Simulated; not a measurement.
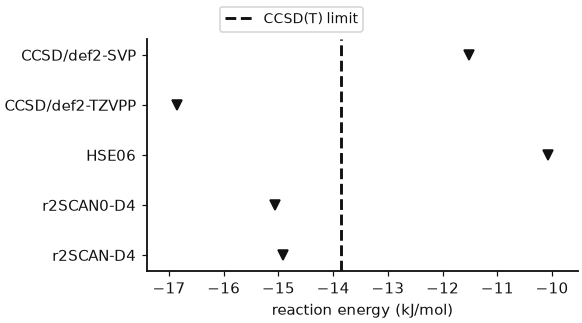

Electronic reaction energy of SiSbH₅ ([SiH3][SbH2]) + C₂H₇BS (CCBS) → C₂H₉BSSi (CCBS[SiH3]) + SbH₃ ([SbH3]) (SMILES in brackets) at several levels (functionals in def2-TZVPP unless a basis is named), isolated molecules at PBE0-D4 triple-zeta geometries, minima by their frequencies, no zero-point or thermal terms. The line is frozen-core CCSD(T) at the basis limit (MP2 extrapolated from triple and quadruple zeta, plus CCSD(T) less MP2 in a smaller set). No dispersion term is added to HSE06. The distance of CCSD/def2-SVP and CCSD/def2-TZVPP to the limit includes basis error. Core potentials past Kr.

**What range do the values span, the line included?**

From −16.9 kJ/mol (CCSD/def2-TZVPP) to −10.1 kJ/mol (HSE06).

**Give the values.**

| level | kJ/mol | less CCSD(T) limit |
| --- | --- | --- |
| CCSD/def2-SVP | −11.5 | 2.3 |
| CCSD/def2-TZVPP | −16.9 | −3.0 |
| HSE06 | −10.1 | 3.8 |
| r2SCAN0-D4 | −15.1 | −1.2 |
| r2SCAN-D4 | −14.9 | −1.1 |
| CCSD(T) limit | −13.9 | 0.0 |

Note: outer-core shells are correlated without core-valence functions, which makes the correlated values less sure; spin-orbit coupling is left out, and with Sb it can shift these values; one conformer of each flexible molecule.
